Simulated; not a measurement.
**C₂H₅ClSn (SMILES C[CH2][Sn][Cl]): density, localisation and related maps**

```xyz
9

C    -0.3451    0.9187    0.0424
C     0.2952   -0.3106    0.6765
Sn    1.5081   -1.5023   -0.7058
Cl   -0.2779   -1.8567   -2.2443
H    -0.9810    0.6418   -0.8013
H    -0.9664    1.4645    0.7592
H     0.4037    1.6252   -0.3291
H     0.9280   -0.0363    1.5272
H    -0.4762   -0.9906    1.0580
```

Geometry: PBE0-D4/def2-TZVP; core potentials replace the inner electrons of Sn.

Computed with an electronic-structure code, RKS PBE0-D4/def2-TZVPP.

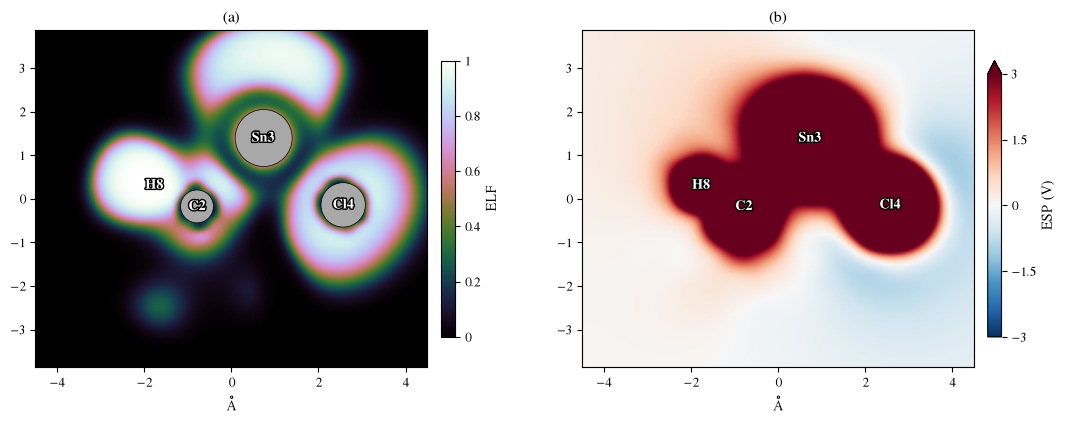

Figure 1. (a) electron localisation function; (b) molecular electrostatic potential on the plane of atoms C2, Sn3 and Cl4. Grey discs cover the atomic cores in the ELF map.

Q: Interpret the plot.

A:
- Atoms in the plane: C, Sn, Cl and H.
- C–Sn (2.19 Å): the ELF peaks at about 0.90 in the valence shell of C, 0.7 Å from its nucleus, and drops to about 0.20 between the two atoms.
- Sn–Cl (2.38 Å): the ELF peaks at about 0.85 in the valence shell of Cl, 0.8 Å from its nucleus, and drops to about 0.15 between the two atoms.
- C–H (1.10 Å): the ELF climbs to about 1 towards the hydrogen, as it does in any bond to H: a covalent bond by its length.
- The ELF also peaks beside Cl4, away from the bonds: lone-pair regions.
- In this plane, outside the dense part of the molecule, the potential is most negative (−1.0 V) near Cl4.

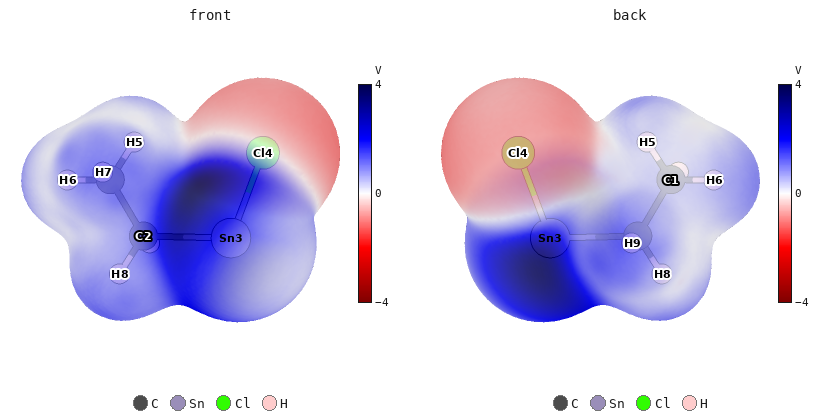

Figure 2. The electrostatic potential painted on the density surface at 0.004 e/bohr³, seen from the front and from behind; red is negative and blue positive.

Q: Which sites attract a positive test charge, and which a negative one?

A: A positive charge is drawn to the negative regions and a negative charge to the positive ones. The most negative region (about −1.0 V, or −23 kcal/mol for a unit charge) lies over Cl4, the most positive (about +3.9 V, or +90 kcal/mol for a unit charge) over Sn3.

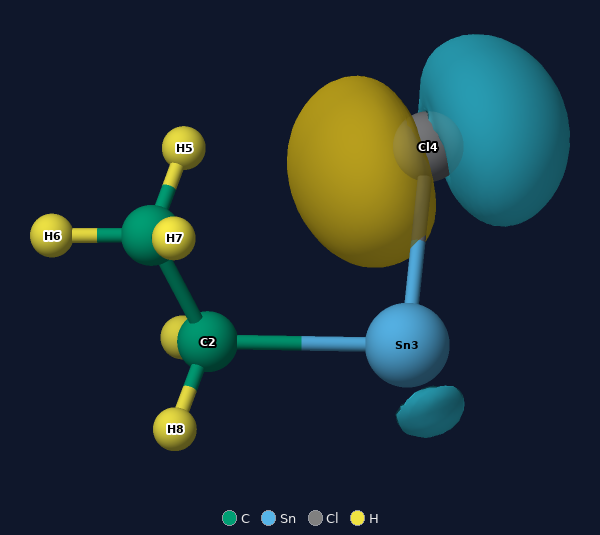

Figure 3. The HOMO−1 at ±0.15 Å⁻³ᐟ² (yellow and cyan are the two phases), seen at a tilt.

Q: Describe this orbital and give its energy.

A: Its weight (Hirshfeld) is mainly on Cl4 (about 80 %) and Sn3 (about 15 %); largely a lone pair of Cl4. Its energy is −8.65 eV.

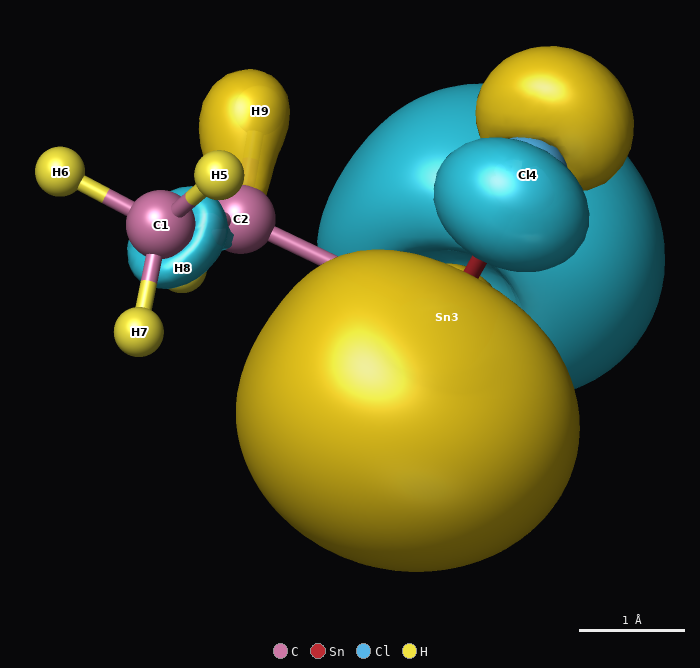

Figure 4. The LUMO at ±0.08 Å⁻³ᐟ² (yellow and cyan are the two phases), seen from one side.

Q: Describe this orbital and give its energy.

A: It lies mainly on Sn3 (about 85 %) and Cl4 (about 10 %). Its energy is −2.73 eV.

Cost: the PBE0-D4/def2-TZVPP single point behind this (9 atoms in its input) took 2.9 s (wall time) on 4 threads of Arm Neoverse V1. Launch command: `dft run in.yaml --threads 4 --pin off --events-out ev --progress --plain --max-ram 10444MiB`. The host was shared, and the program was a development build.
